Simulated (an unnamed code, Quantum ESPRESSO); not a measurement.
# 1T-ZrSSe, 2 layers, AA stacking: the dipole at a withheld member of a series

How the rows were computed: Quantum ESPRESSO 7.5, PBE, GBRV ultrasoft. Cell and atoms are relaxed without a field with a D3(BJ) correction and then held. Sawtooth field with dipole correction, 17 Å of vacuum in the starting cell, Fermi-Dirac smearing of 0.002 Ry; bands along a path at each field. The series steps the field along the normal.

| field along the normal | dipole (e Å) |
| --- | --- |
| 0 V/Å | 0.002 |
| 0.05 V/Å | 0.035 |
| 0.1 V/Å | 0.068 |
| 0.2 V/Å | 0.134 |
| 0.3 V/Å | 0.200 |

One more run was made and is withheld. What is the dipole at 0.4 V/Å?

By hand: The rows at 0.2 V/Å and 0.3 V/Å give a slope of (0.200 − (0.134))/(0.3 − (0.2)) = 0.66, so a straight line gives 0.266 e Å. A parabola through these and the row at 0.1 V/Å gives 0.266 e Å.

What the calculation gave: 0.267 e Å. The line misses by −0.001 and the parabola by −0.001 e Å. Both misses are under 5 % of the step from the nearer row.

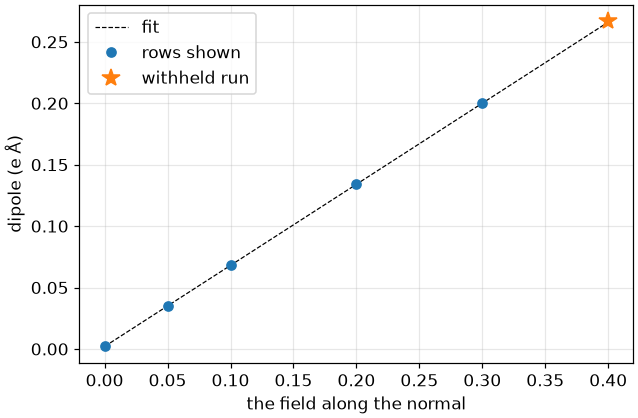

The rows shown, the fit and the withheld run.

**Limits.** Ions are held; semilocal gaps are too small; in strong fields empty levels can belong to the vacuum; one stacking. Members without a usable value, or on the other side of zero field or charge, are not listed.

Measured cost of this study's runs, whether or not they are used above (PBE, ZrSeS, 6 atoms), all on 4 MPI ranks of Arm Neoverse V2, shared host:

| program | run | k-mesh | cutoff | runs | wall time |
| --- | --- | --- | --- | --- | --- |
| Quantum ESPRESSO's pw.x | SCF | 12×12×1 | 40 Ry | 11 | 2.2 to 4.8 min each |
| Quantum ESPRESSO's pp.x | post-processing | – | – | 11 | 1.1 s each |
| Quantum ESPRESSO's pw.x | bands at fixed density | – | 40 Ry | 11 | 53 to 59 s each |

Each time is that of one step. Some steps read the files of earlier runs, which need not all be listed here.
